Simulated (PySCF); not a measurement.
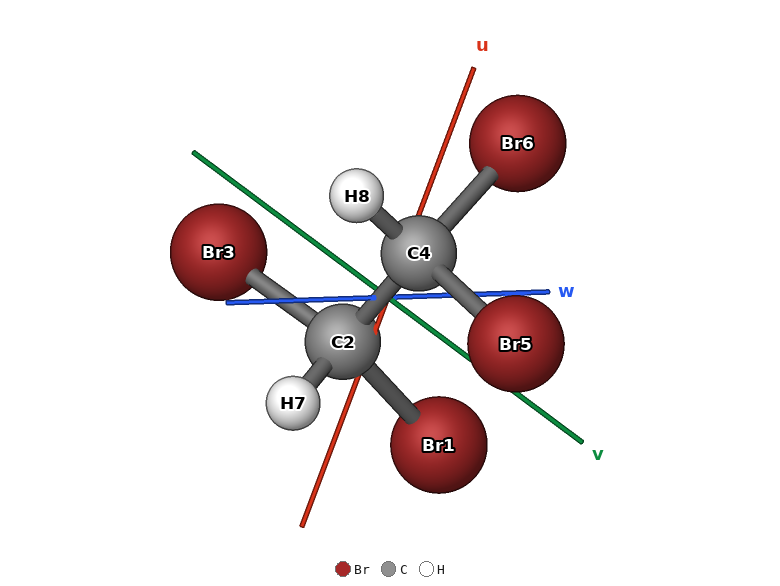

The lines u, v and w are the principal axes of the static dipole polarisability. The computed structure is the end point of a PBE0-D3(BJ)/def2-SVP optimisation. No frequency run is at hand to confirm it as a minimum. Level of theory: HF/def2-SVPD (PySCF 2.14.0).

Along which axis is the molecule most polarisable, and along which least?

Most along v (nearly parallel to the C4–Br5 bond), least along w.

Give the three principal values.

u 99.0, v 118.8, w 93.9 bohr³; mean 103.9, anisotropy 22.8 bohr³.

Cost: the TDDFT HF/def2-SVPD run behind this (8 atoms in its input) needed 2.6 min on one thread of Arm Neoverse V1, with a peak memory of 0.87 GiB. The host was shared with other jobs, which can slow a run.
